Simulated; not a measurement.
# Hf₂O: geometry relaxation (part 1 of 2)

Hf₂O (Pnnm, 6 atoms in the cell), computed with DFT PBE, scalar-relativistic, plane waves, PAW, no spin polarisation.

The structure was made by swapping elements on the sites of another compound; it need not be a known phase. It belongs to a series of runs on one base structure; here: marcasite type (Pnnm, No. 58). Figures and captions count atoms from 1; the log counts them from 0 in places.

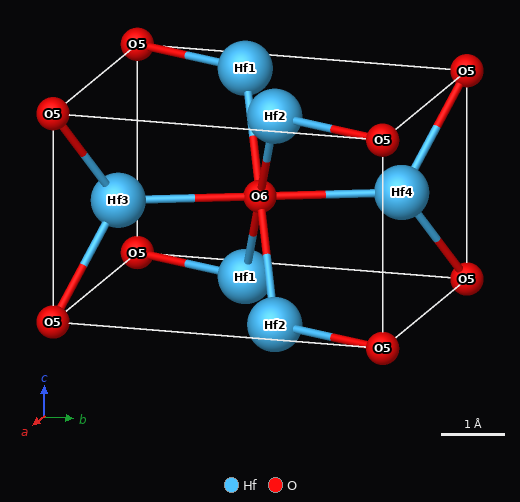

**Figure 1.** The structure as given in the input (ball-and-stick view of the cell of the calculation, seen slightly off an axis; atoms are numbered from 1 in the order of the input). Near neighbours in the crystal (not all of them lie inside the picture): Hf has 1 Hf at 2.25 Å and 3 O at 2.27 to 2.28 Å; O has 6 Hf at 2.27 to 2.28 Å.

**Summary**

```tsv
quantity	value
outcome	converged
space group (tolerance 0.01 Å)	Pnnm (58)
electrons treated	116
free energy	−64025.6092 eV
Fermi energy	21.057 eV
gap on the k-point mesh	none (metallic)
pressure	0.06 GPa
final volume	93.11 Å³
largest force (length of the vector) at the end	0.007 eV/Å
final cell	a = 5.103 Å, b = 5.735 Å, c = 3.182 Å, α = 90.00°, β = 90.00°, γ = 90.00°
hardware	1 thread of Arm Neoverse N1, 24 GiB of memory available, shared host
wall time	4.2 min
peak memory	0.48 GiB
```

**Notes**

Spin–orbit coupling is left out, which matters for Hf.

**Input**
```yaml
crystal:
  lattice:
    - [4.5085572303, 0.0, 0.0]
    - [0.0, 5.502659306, 0.0]
    - [0.0, 0.0, 3.4351298665]
  atoms:
    - { symbol: Hf, position: [0.2004, 0.3787, 0.0] }
    - { symbol: Hf, position: [0.7996, 0.6213, 0.0] }
    - { symbol: Hf, position: [0.7004, 0.1213, 0.5] }
    - { symbol: Hf, position: [0.2996, 0.8787, 0.5] }
    - { symbol: O, position: [0.0, 0.0, 0.0] }
    - { symbol: O, position: [0.5, 0.5, 0.5] }
basis:
  ecutwfc: 420
kpoints:
  mp_grid: { grid: [4, 4, 6] }
hamiltonian:
  xc: pbe
scf:
  occupations: { method: gaussian, width: 0.1 }
  lower_state_search: "off"
output:
  forces: true
  stress: true
  eigenvalues: true
relax:
  adjacent_minimum: "off"
  f_tol: 0.04
  max_steps: 70
  cell: { stress_tol: 0.4 }
```

Run as:
```bash
dft run input.yaml --threads 1 --pin off --max-ram 2560MiB --backend cpu --events-out ev --progress --plain --runs-dir out
```

**Output**
```
Engine: dft, aarch64-unknown-linux-gnu
Pseudopotentials: kind: paw
Pseudopotential: Hf, paw, valence charge 26, recommended cutoff 420 eV (normal), Hf.paw
Pseudopotential: O, paw, valence charge 6, recommended cutoff 420 eV (normal), O.paw
Functional definition: PBE
  parameter kappa = 0.804
  parameter beta = 0.06672455060314922
  exchange = pbe_x(kappa = kappa, mu = beta*pi^2/3)
  correlation = pbe_c(beta = beta)
Crystal: 6 atoms, lattice volume = 85.222 Å³
Basis set: ecut = 420 eV, 1667 PW (Γ), exchange–correlation on 64×80×48 points (8 copies of the dense FFT grid, shifted against one another)
Bands: 70, of which v1, the nominal top of the filled ones, is band 58 counted from 1 (57 counted from 0)
Symmetry: 8 space group operations
Space group: Pnnm (ITA 58), of the structure as read, at distance tolerance 4.4e-5 Å
k-points: 36 of 96
Non-local potential: Hf, projectors of the file, l = 0: 3, l = 1: 2, l = 2: 2, l = 3: 3
Non-local potential: O, projectors of the file, l = 0: 2, l = 1: 2, l = 2: 1
PAW form: soft (Blöchl's): semilocal exchange-correlation on the pseudo side does not see the compensation charge
PAW one-centre angular grid: Hf, 590 points (default); XC on 64 Gauss nodes
PAW one-centre angular grid: O, 110 points (default); XC on 64 Gauss nodes
Initial density: superposition of atomic densities (neutral atoms: chi_scale 0, normalization atom), corrected by the library's trained network
Initial wavefunctions: pseudopotential atomic-orbital guess
Functional: x = pbe(κ = 0.804, μ = 0.2195149727645171), c = pbe(β = 0.06672455060314922)
SCF iter   1: F=—  HF=-64020.058467 eV  |F-HF|=—  |Δ(HF+E_count)|=         —  Δρ=1.44e-2  dr2=1.63e-1  ethr=1.77e-3  ⟨swp⟩=5.8  Hψ=7803  notcnv=0  defer=40
preconditioner: auto → Kerker (q_TF=auto, 2.872 Å⁻¹)  [metal: Δε(μ)=0.044 eV  Ē_g=17.982 eV  σ=0.100 eV  W_gap=0.24  n_scr=34 (ndim 8)  ℏωp=41.8 eV  f_vac=0.000  D(μ)=2.45/eV (n_scr^D=14)]
SCF iter   2: F=—  HF=-64020.029004 eV  |F-HF|=—  |Δ(HF+E_count)|=   2.95e-2  Δρ=6.30e-3  dr2=1.79e-2  ethr=1.40e-4  ⟨swp⟩=2.0  Hψ=4609  notcnv=0  defer=117
SCF iter   3: F=—  HF=-64020.027263 eV  |F-HF|=—  |Δ(HF+E_count)|=   1.74e-3  Δρ=3.38e-3  dr2=7.03e-3  ethr=1.54e-5  ⟨swp⟩=1.6  Hψ=2375  notcnv=0  defer=117
SCF iter   4: F=—  HF=-64020.026499 eV  |F-HF|=—  |Δ(HF+E_count)|=   7.64e-4  Δρ=7.43e-4  dr2=3.66e-4  ethr=6.06e-6  ⟨swp⟩=2.2  Hψ=4146  notcnv=0  defer=117
SCF iter   5: F=—  HF=-64020.026235 eV  |F-HF|=—  |Δ(HF+E_count)|=   2.64e-4  Δρ=4.05e-4  dr2=9.15e-5  ethr=3.16e-7  ⟨swp⟩=2.1  Hψ=4419  notcnv=0  defer=117
SCF iter   6: F=—  HF=-64020.026130 eV  |F-HF|=—  |Δ(HF+E_count)|=   1.05e-4  Δρ=9.83e-5  dr2=7.30e-6  ethr=7.89e-8  ⟨swp⟩=2.0  Hψ=3766  notcnv=0  defer=117
SCF iter   7: F=—  HF=-64020.026130 eV  |F-HF|=—  |Δ(HF+E_count)|=   1.32e-7  Δρ=2.06e-5  dr2=2.94e-7  ethr=6.29e-9  ⟨swp⟩=2.3  Hψ=4412  notcnv=0  defer=117
SCF iter   8: F=-64020.026130 eV  HF=-64020.026130 eV  |F-HF|=4.17e-9  |Δ(HF+E_count)|=   7.12e-9  Δρ=4.08e-6  dr2=1.01e-8  ethr=8.62e-11  ⟨swp⟩=11.0  Hψ=12895  notcnv=0
SCF 1 converged in 8 iterations: F = -64020.026130 eV  dr2 = 1.01e-8
  greatest PAW one-centre occupation: 0.998 electrons in one spin orbital (limit 2), on the Hf atom at site 1 (counted from 0), in its partial waves of l = 3
relax step   1: F+E_penalty+E_count = -64020.02612993 eV  Δ(F+E_penalty+E_count) = +0.000e0 eV  max|allowed force component| = 6.010e0 eV/Å  Δτ_max = 0.0000 Å  P = +22.757 GPa  Ω = 85.222 Å³  (8 SCF iters, dr2 threshold 1.00e-7 eV, accepted)
Crystal: 6 atoms, lattice volume = 89.019 Å³
Basis set: ecut = 420 eV, 1767 PW (Γ), exchange–correlation on 64×80×48 points (8 copies of the dense FFT grid, shifted against one another)
Initial density: handed on by an earlier stage of this run
Initial wavefunctions: those handed on with the density
iter 1 solved again at ethr=4.42e-4 eV; its pass at ethr=3.10e-3 eV (dr2=5.13e-1 eV) is discarded
SCF iter   1: F=—  HF=-64024.596173 eV  |F-HF|=—  |Δ(HF+E_count)|=         —  Δρ=2.76e-2  dr2=5.20e-1  ethr=4.42e-4  ⟨swp⟩=2.0  Hψ=14075  notcnv=0
preconditioner: auto → Kerker (q_TF=auto, 2.851 Å⁻¹)  [metal: Δε(μ)=0.081 eV  Ē_g=17.923 eV  σ=0.100 eV  W_gap=0.39  n_scr=34 (ndim 8)  ℏωp=40.9 eV  f_vac=0.000  D(μ)=1.62/eV (n_scr^D=8)]
SCF iter   2: F=—  HF=-64024.490734 eV  |F-HF|=—  |Δ(HF+E_count)|=   1.05e-1  Δρ=1.57e-2  dr2=1.88e-1  ethr=4.42e-4  ⟨swp⟩=2.2  Hψ=2997  notcnv=0
SCF iter   3: F=—  HF=-64024.437646 eV  |F-HF|=—  |Δ(HF+E_count)|=   5.31e-2  Δρ=3.49e-3  dr2=1.28e-2  ethr=1.62e-4  ⟨swp⟩=2.3  Hψ=5058  notcnv=0
SCF iter   4: F=—  HF=-64024.434827 eV  |F-HF|=—  |Δ(HF+E_count)|=   2.82e-3  Δρ=1.17e-3  dr2=6.02e-4  ethr=1.10e-5  ⟨swp⟩=2.1  Hψ=3917  notcnv=0
SCF iter   5: F=—  HF=-64024.434874 eV  |F-HF|=—  |Δ(HF+E_count)|=   4.70e-5  Δρ=3.20e-4  dr2=8.16e-5  ethr=5.19e-7  ⟨swp⟩=2.0  Hψ=4848  notcnv=0
SCF iter   6: F=—  HF=-64024.434772 eV  |F-HF|=—  |Δ(HF+E_count)|=   1.03e-4  Δρ=2.38e-4  dr2=3.30e-5  ethr=7.04e-8  ⟨swp⟩=3.0  Hψ=5489  notcnv=0
SCF iter   7: F=—  HF=-64024.434769 eV  |F-HF|=—  |Δ(HF+E_count)|=   2.51e-6  Δρ=1.01e-4  dr2=6.64e-6  ethr=2.85e-8  ⟨swp⟩=2.0  Hψ=4285  notcnv=0
SCF iter   8: F=-64024.434768 eV  HF=-64024.434768 eV  |F-HF|=2.00e-7  |Δ(HF+E_count)|=   9.80e-7  Δρ=2.21e-5  dr2=3.51e-7  ethr=5.17e-10  ⟨swp⟩=8.2  Hψ=13740  notcnv=0
SCF 2 converged in 8 iterations: F = -64024.434768 eV  dr2 = 3.51e-7
  greatest PAW one-centre occupation: 0.998 electrons in one spin orbital (limit 2), on the Hf atom at site 3 (counted from 0), in its partial waves of l = 0
relax step   2: F+E_penalty+E_count = -64024.43476795 eV  Δ(F+E_penalty+E_count) = -4.409e0 eV  max|allowed force component| = 1.479e0 eV/Å  Δτ_max = 0.1587 Å  P = +8.679 GPa  Ω = 89.019 Å³  energy of the carried Pulay correction = -9.185e-3 eV  (8 SCF iters, dr2 threshold 6.00e-7 eV, accepted)
Crystal: 6 atoms, lattice volume = 90.722 Å³
Basis set: ecut = 420 eV, 1777 PW (Γ), exchange–correlation on 64×80×48 points (8 copies of the dense FFT grid, shifted against one another)
iter 1 solved again at ethr=5.66e-5 eV; its pass at ethr=3.10e-3 eV (dr2=6.57e-2 eV) is discarded
SCF iter   1: F=—  HF=-64025.335620 eV  |F-HF|=—  |Δ(HF+E_count)|=         —  Δρ=1.02e-2  dr2=7.22e-2  ethr=5.66e-5  ⟨swp⟩=2.0  Hψ=14574  notcnv=0
preconditioner: auto → Kerker (q_TF=auto, 2.842 Å⁻¹)  [metal: Δε(μ)=0.035 eV  Ē_g=17.926 eV  σ=0.100 eV  W_gap=0.19  n_scr=38 (ndim 8)  ℏωp=40.5 eV  f_vac=0.000  D(μ)=2.74/eV (n_scr^D=16)]
SCF iter   2: F=—  HF=-64025.320507 eV  |F-HF|=—  |Δ(HF+E_count)|=   1.51e-2  Δρ=6.14e-3  dr2=3.08e-2  ethr=5.66e-5  ⟨swp⟩=1.0  Hψ=2530  notcnv=0
SCF iter   3: F=—  HF=-64025.310864 eV  |F-HF|=—  |Δ(HF+E_count)|=   9.64e-3  Δρ=9.36e-4  dr2=6.22e-4  ethr=2.66e-5  ⟨swp⟩=2.0  Hψ=4501  notcnv=0
SCF iter   4: F=—  HF=-64025.310773 eV  |F-HF|=—  |Δ(HF+E_count)|=   9.07e-5  Δρ=4.28e-4  dr2=1.66e-4  ethr=5.36e-7  ⟨swp⟩=2.0  Hψ=4612  notcnv=0
SCF iter   5: F=—  HF=-64025.310847 eV  |F-HF|=—  |Δ(HF+E_count)|=   7.40e-5  Δρ=1.74e-4  dr2=3.19e-5  ethr=1.43e-7  ⟨swp⟩=2.0  Hψ=4033  notcnv=0
SCF iter   6: F=—  HF=-64025.310826 eV  |F-HF|=—  |Δ(HF+E_count)|=   2.14e-5  Δρ=9.92e-5  dr2=8.30e-6  ethr=2.75e-8  ⟨swp⟩=2.0  Hψ=4613  notcnv=0
SCF iter   7: F=—  HF=-64025.310825 eV  |F-HF|=—  |Δ(HF+E_count)|=   1.22e-6  Δρ=7.10e-5  dr2=3.86e-6  ethr=7.16e-9  ⟨swp⟩=2.0  Hψ=4613  notcnv=0
SCF iter   8: F=-64025.310824 eV  HF=-64025.310824 eV  |F-HF|=7.16e-8  |Δ(HF+E_count)|=   9.08e-7  Δρ=1.12e-5  dr2=1.21e-7  ethr=5.17e-10  ⟨swp⟩=5.7  Hψ=13965  notcnv=0
SCF 3 converged in 8 iterations: F = -64025.310824 eV  dr2 = 1.21e-7
relax step   3: F+E_penalty+E_count = -64025.31082367 eV  Δ(F+E_penalty+E_count) = -8.761e-1 eV  max|allowed force component| = 8.543e-1 eV/Å  Δτ_max = 0.0414 Å  P = +3.729 GPa  Ω = 90.722 Å³  energy of the carried Pulay correction = -1.318e-2 eV  (8 SCF iters, dr2 threshold 6.00e-7 eV, accepted)
Crystal: 6 atoms, lattice volume = 91.993 Å³
Basis set: ecut = 420 eV, 1805 PW (Γ), exchange–correlation on 64×80×48 points (8 copies of the dense FFT grid, shifted against one another)
iter 1 solved again at ethr=2.43e-5 eV; its pass at ethr=3.10e-3 eV (dr2=2.82e-2 eV) is discarded
SCF iter   1: F=—  HF=-64025.505415 eV  |F-HF|=—  |Δ(HF+E_count)|=         —  Δρ=6.48e-3  dr2=3.05e-2  ethr=2.43e-5  ⟨swp⟩=2.2  Hψ=14509  notcnv=0
preconditioner: auto → Kerker (q_TF=auto, 2.836 Å⁻¹)  [metal: Δε(μ)=0.058 eV  Ē_g=17.911 eV  σ=0.100 eV  W_gap=0.31  n_scr=38 (ndim 8)  ℏωp=40.2 eV  f_vac=0.000  D(μ)=2.32/eV (n_scr^D=10)]
SCF iter   2: F=—  HF=-64025.499588 eV  |F-HF|=—  |Δ(HF+E_count)|=   5.83e-3  Δρ=3.70e-3  dr2=1.13e-2  ethr=2.43e-5  ⟨swp⟩=1.3  Hψ=2536  notcnv=0
SCF iter   3: F=—  HF=-64025.496764 eV  |F-HF|=—  |Δ(HF+E_count)|=   2.82e-3  Δρ=6.44e-4  dr2=4.74e-4  ethr=9.78e-6  ⟨swp⟩=2.0  Hψ=4552  notcnv=0
SCF iter   4: F=—  HF=-64025.496822 eV  |F-HF|=—  |Δ(HF+E_count)|=   5.82e-5  Δρ=2.31e-4  dr2=4.06e-5  ethr=4.09e-7  ⟨swp⟩=2.0  Hψ=4514  notcnv=0
SCF iter   5: F=—  HF=-64025.496822 eV  |F-HF|=—  |Δ(HF+E_count)|=   2.84e-7  Δρ=9.71e-5  dr2=9.93e-6  ethr=3.50e-8  ⟨swp⟩=3.0  Hψ=6252  notcnv=0
SCF iter   6: F=—  HF=-64025.496813 eV  |F-HF|=—  |Δ(HF+E_count)|=   8.97e-6  Δρ=6.46e-5  dr2=3.63e-6  ethr=8.56e-9  ⟨swp⟩=3.0  Hψ=5552  notcnv=0
SCF iter   7: F=-64025.496812 eV  HF=-64025.496812 eV  |F-HF|=8.43e-8  |Δ(HF+E_count)|=   7.74e-7  Δρ=1.54e-5  dr2=2.10e-7  ethr=5.17e-10  ⟨swp⟩=7.1  Hψ=13658  notcnv=0
SCF 4 converged in 7 iterations: F = -64025.496812 eV  dr2 = 2.10e-7
relax step   4: F+E_penalty+E_count = -64025.49681170 eV  Δ(F+E_penalty+E_count) = -1.860e-1 eV  max|allowed force component| = 3.469e-1 eV/Å  Δτ_max = 0.0345 Å  P = +0.987 GPa  Ω = 91.993 Å³  energy of the carried Pulay correction = -1.610e-2 eV  (7 SCF iters, dr2 threshold 6.00e-7 eV, accepted)
Crystal: 6 atoms, lattice volume = 92.494 Å³
iter 1 solved again at ethr=1.92e-5 eV; its pass at ethr=3.10e-3 eV (dr2=2.22e-2 eV) is discarded
SCF iter   1: F=—  HF=-64025.537656 eV  |F-HF|=—  |Δ(HF+E_count)|=         —  Δρ=7.06e-3  dr2=2.18e-2  ethr=1.92e-5  ⟨swp⟩=2.1  Hψ=12244  notcnv=0
preconditioner: auto → Resta (q_TF=auto, 2.833 Å⁻¹)  ε∞=6.0  [insulator: Δε(μ)=0.117 eV  Ē_g=17.924 eV  σ=0.100 eV  W_gap=0.52  n_scr=38 (ndim 8)  ℏωp=40.1 eV  f_vac=0.000  D(μ)=1.53/eV (n_scr^D=8)  ε∞_Penn≈6.0]
SCF iter   2: F=—  HF=-64025.533305 eV  |F-HF|=—  |Δ(HF+E_count)|=   4.35e-3  Δρ=3.76e-3  dr2=6.45e-3  ethr=1.88e-5  ⟨swp⟩=2.0  Hψ=2701  notcnv=0
SCF iter   3: F=—  HF=-64025.532323 eV  |F-HF|=—  |Δ(HF+E_count)|=   9.82e-4  Δρ=1.17e-3  dr2=1.08e-3  ethr=5.56e-6  ⟨swp⟩=2.0  Hψ=4611  notcnv=0
SCF iter   4: F=—  HF=-64025.532116 eV  |F-HF|=—  |Δ(HF+E_count)|=   2.08e-4  Δρ=3.95e-4  dr2=6.89e-5  ethr=9.27e-7  ⟨swp⟩=2.0  Hψ=4031  notcnv=0
SCF iter   5: F=—  HF=-64025.532198 eV  |F-HF|=—  |Δ(HF+E_count)|=   8.23e-5  Δρ=1.04e-4  dr2=8.73e-6  ethr=5.94e-8  ⟨swp⟩=2.5  Hψ=5165  notcnv=0
SCF iter   6: F=—  HF=-64025.532191 eV  |F-HF|=—  |Δ(HF+E_count)|=   6.86e-6  Δρ=6.30e-5  dr2=3.15e-6  ethr=7.53e-9  ⟨swp⟩=2.8  Hψ=5716  notcnv=0
SCF iter   7: F=—  HF=-64025.532191 eV  |F-HF|=—  |Δ(HF+E_count)|=   4.01e-7  Δρ=4.85e-5  dr2=1.09e-6  ethr=2.72e-9  ⟨swp⟩=2.3  Hψ=5223  notcnv=0
SCF iter   8: F=-64025.532190 eV  HF=-64025.532190 eV  |F-HF|=1.07e-7  |Δ(HF+E_count)|=   3.90e-7  Δρ=1.75e-5  dr2=1.38e-7  ethr=5.17e-10  ⟨swp⟩=7.2  Hψ=12133  notcnv=0
SCF 5 converged in 8 iterations: F = -64025.532190 eV  dr2 = 1.38e-7
  greatest PAW one-centre occupation: 0.998 electrons in one spin orbital (limit 2), on the Hf atom at site 3 (counted from 0), in its partial waves of l = 3
relax step   5: F+E_penalty+E_count = -64025.53219031 eV  Δ(F+E_penalty+E_count) = -3.538e-2 eV  max|allowed force component| = 8.090e-2 eV/Å  Δτ_max = 0.0500 Å  P = +0.415 GPa  Ω = 92.494 Å³  energy of the carried Pulay correction = -1.725e-2 eV  (8 SCF iters, dr2 threshold 6.00e-7 eV, accepted)
Crystal: 6 atoms, lattice volume = 92.603 Å³
Basis set: ecut = 420 eV, 1817 PW (Γ), exchange–correlation on 64×80×48 points (8 copies of the dense FFT grid, shifted against one another)
iter 1 solved again at ethr=5.71e-7 eV; its pass at ethr=3.10e-3 eV (dr2=6.62e-4 eV) is discarded
SCF iter   1: F=—  HF=-64025.536446 eV  |F-HF|=—  |Δ(HF+E_count)|=         —  Δρ=1.27e-3  dr2=6.76e-4  ethr=5.71e-7  ⟨swp⟩=3.0  Hψ=13301  notcnv=0
preconditioner: auto → Resta (q_TF=auto, 2.833 Å⁻¹)  ε∞=6.0  [insulator: Δε(μ)=0.141 eV  Ē_g=17.916 eV  σ=0.100 eV  W_gap=0.63  n_scr=38 (ndim 8)  ℏωp=40.1 eV  f_vac=0.000  D(μ)=1.51/eV (n_scr^D=8)  ε∞_Penn≈6.0]
SCF iter   2: F=—  HF=-64025.536277 eV  |F-HF|=—  |Δ(HF+E_count)|=   1.68e-4  Δρ=6.71e-4  dr2=2.18e-4  ethr=5.71e-7  ⟨swp⟩=1.1  Hψ=2522  notcnv=0
SCF iter   3: F=—  HF=-64025.536288 eV  |F-HF|=—  |Δ(HF+E_count)|=   1.06e-5  Δρ=9.45e-5  dr2=6.14e-6  ethr=1.88e-7  ⟨swp⟩=2.0  Hψ=4611  notcnv=0
SCF iter   4: F=—  HF=-64025.536287 eV  |F-HF|=—  |Δ(HF+E_count)|=   1.43e-6  Δρ=4.13e-5  dr2=1.17e-6  ethr=5.17e-10  ⟨swp⟩=9.1  Hψ=14402  notcnv=0
SCF iter   5: F=-64025.536286 eV  HF=-64025.536286 eV  |F-HF|=6.17e-8  |Δ(HF+E_count)|=   4.37e-7  Δρ=1.31e-5  dr2=1.40e-7  ethr=5.17e-10  ⟨swp⟩=5.7  Hψ=10389  notcnv=0
SCF 6 converged in 5 iterations: F = -64025.536286 eV  dr2 = 1.40e-7
relax step   6: F+E_penalty+E_count = -64025.53628602 eV  Δ(F+E_penalty+E_count) = -4.096e-3 eV  max|allowed force component| = 6.896e-3 eV/Å  Δτ_max = 0.0085 Å  P = +0.140 GPa  Ω = 92.603 Å³  energy of the carried Pulay correction = -1.750e-2 eV  (5 SCF iters, dr2 threshold 6.00e-7 eV, accepted)
Basis set: ecut = 420 eV, 1817 PW (Γ), exchange–correlation on 72×80×48 points (8 copies of the dense FFT grid, shifted against one another)
Initial wavefunctions: pseudopotential atomic-orbital guess (no wavefunctions were taken with the density)
iter 1 solved again at ethr=5.27e-7 eV; its pass at ethr=3.10e-3 eV (dr2=6.11e-4 eV) is discarded
SCF iter   1: F=—  HF=-64025.604987 eV  |F-HF|=—  |Δ(HF+E_count)|=         —  Δρ=1.64e-3  dr2=4.54e-4  ethr=5.27e-7  ⟨swp⟩=3.1  Hψ=13648  notcnv=0
preconditioner: auto → Resta (q_TF=auto, 2.833 Å⁻¹)  ε∞=6.0  [insulator: Δε(μ)=0.140 eV  Ē_g=17.916 eV  σ=0.100 eV  W_gap=0.62  n_scr=38 (ndim 8)  ℏωp=40.1 eV  f_vac=0.000  D(μ)=1.51/eV (n_scr^D=8)  ε∞_Penn≈6.0]
SCF iter   2: F=—  HF=-64025.605361 eV  |F-HF|=—  |Δ(HF+E_count)|=   3.74e-4  Δρ=7.87e-4  dr2=1.12e-4  ethr=3.91e-7  ⟨swp⟩=2.0  Hψ=3982  notcnv=0
SCF iter   3: F=—  HF=-64025.605500 eV  |F-HF|=—  |Δ(HF+E_count)|=   1.39e-4  Δρ=3.74e-4  dr2=1.82e-5  ethr=9.64e-8  ⟨swp⟩=2.0  Hψ=3833  notcnv=0
SCF iter   4: F=—  HF=-64025.605320 eV  |F-HF|=—  |Δ(HF+E_count)|=   1.79e-4  Δρ=1.33e-5  dr2=9.08e-8  ethr=1.57e-8  ⟨swp⟩=2.1  Hψ=4044  notcnv=0
SCF iter   5: F=—  HF=-64025.605321 eV  |F-HF|=—  |Δ(HF+E_count)|=   6.76e-7  Δρ=2.02e-6  dr2=4.13e-9  ethr=7.83e-11  ⟨swp⟩=2.5  Hψ=4658  notcnv=0
SCF iter   6: F=—  HF=-64025.605321 eV  |F-HF|=—  |Δ(HF+E_count)|=   4.18e-9  Δρ=2.48e-6  dr2=4.59e-9  ethr=3.31e-12  ⟨swp⟩=6.4  Hψ=12073  notcnv=0
SCF iter   7: F=-64025.605321 eV  HF=-64025.605321 eV  |F-HF|=1.65e-9  |Δ(HF+E_count)|=   2.55e-9  Δρ=9.43e-7  dr2=7.18e-10  ethr=3.31e-12  ⟨swp⟩=3.1  Hψ=10484  notcnv=0
SCF 7 converged in 7 iterations: F = -64025.605321 eV  dr2 = 7.18e-10
relax step   7: F+E_penalty+E_count = -64025.60532096 eV  Δ(F+E_penalty+E_count) = -6.903e-2 eV  max|allowed force component| = 9.355e-3 eV/Å  Δτ_max = 0.0000 Å  P = +1.019 GPa  Ω = 92.603 Å³  stress off target by 2.02e0 GPa  SCF on the basis re-selected at this cell (its energy is not comparable with the rows above)  (7 SCF iters)
basis re-selected at this cell: Δ(F+E_penalty+E_count) = -6.903e-2 eV, ΔP = +0.879 GPa vs the last step (what re-selecting the basis moved, of the pressure what is left beyond the Pulay correction that the steps carried, after the strain that the cell walked since its last selection, with what the two solves' SCF thresholds leave and, on support functions, any second-order correction that the steps lacked; it is no measure of the basis error at this ecutwfc). The dense FFT grid was sized anew with the basis: this SCF ran on 36×40×24 points, the steps before it on 32×40×24, so part of this shift can come from that change (see relax.cell in the input reference). This SCF's stress stands 2.02e0 GPa from its target on what of the cell is left free (relax.cell.stress_tol is 4.00e-1 GPa) and its largest allowed force component is 9.36e-3 eV/Å (relax.f_tol is 4.00e-2 eV/Å): not within both, so this SCF does not close the relaxation
Crystal: 6 atoms, lattice volume = 93.112 Å³
iter 1 solved again at ethr=5.52e-7 eV; its pass at ethr=3.10e-3 eV (dr2=6.40e-4 eV) is discarded
```
